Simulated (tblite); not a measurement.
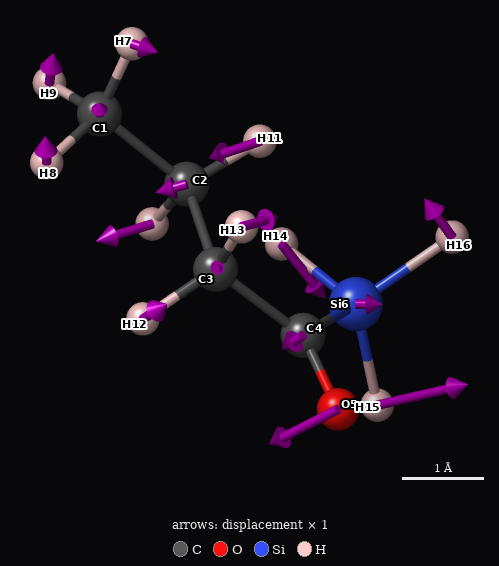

A relaxation of C4H10OSi. The starting structure is drawn; purple arrows show the displacements, at their true length. The two geometries are superimposed by the best rigid fit.

The picture is a ball-and-stick view, seen from a free direction.

Method: GFN2-xTB geometry optimisation, gas phase in tblite 0.8.0. 

Question: What happened in the run?

Answer: The atom that moves furthest after the best rigid fit is an H atom (1.38 Å). By element the largest moves are H 1.38 Å, O 1.22 Å, C 0.43 Å, Si 0.34 Å. Among the contacts that change: C–Si 2.885 → 3.368 Å, C–Si 1.843 → 1.927 Å, C–C 1.491 → 1.524 Å, C–H 1.117 → 1.087 Å. Among the angles between lasting bonds that change: C–Si–H 114.1° → 107.7°, H–Si–H 105.3° → 111.2°, C–C–H 113.2° → 107.3°. Among other motions, groups turn about C–Si by about 70°, C–C by about 60°, C–C by about 25°. Over 145 geometry steps the energy falls by 15.2 kcal/mol. Cost: 0.67 s on 1 thread of Arm Neoverse V2, with other jobs on the host.
